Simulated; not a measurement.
# Bands of puckered SnSe bilayer along high-symmetry lines

Puckered SnSe bilayer, with a = 4.392 Å and b = 4.241 Å in the plane. These bands were calculated with the PBE functional (a plane-wave cutoff of 420 eV and 10 × 10 × 1 k-points). Zero is the top of the valence band.

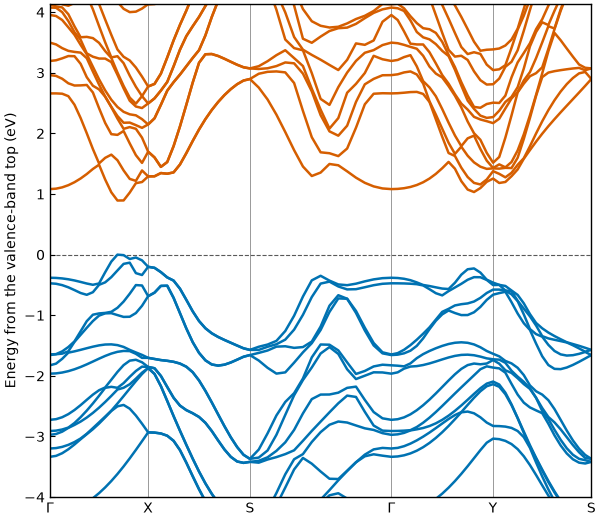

Both band edges lie between X and Γ (about 31 % of the way from X) on this path. The smallest gap on the path, 0.89 eV, is a vertical one to within 0.01 eV. Spin–orbit coupling is left out.

| point | highest filled (eV) | lowest empty (eV) | difference (eV) |
| --- | --- | --- | --- |
| Γ | −0.38 | 1.08 | 1.46 |
| X | −0.20 | 1.29 | 1.49 |
| S | −1.57 | 2.90 | 4.47 |
| Y | −0.46 | 1.25 | 1.72 |

The run (SCF, bands and DOS, PBE-D3(BJ), SnSe, 8 atoms, k-mesh 10×10×1, cutoff 420 eV) took 46 s on 4 threads of Intel Xeon 6975P-C (Granite Rapids), shared host.
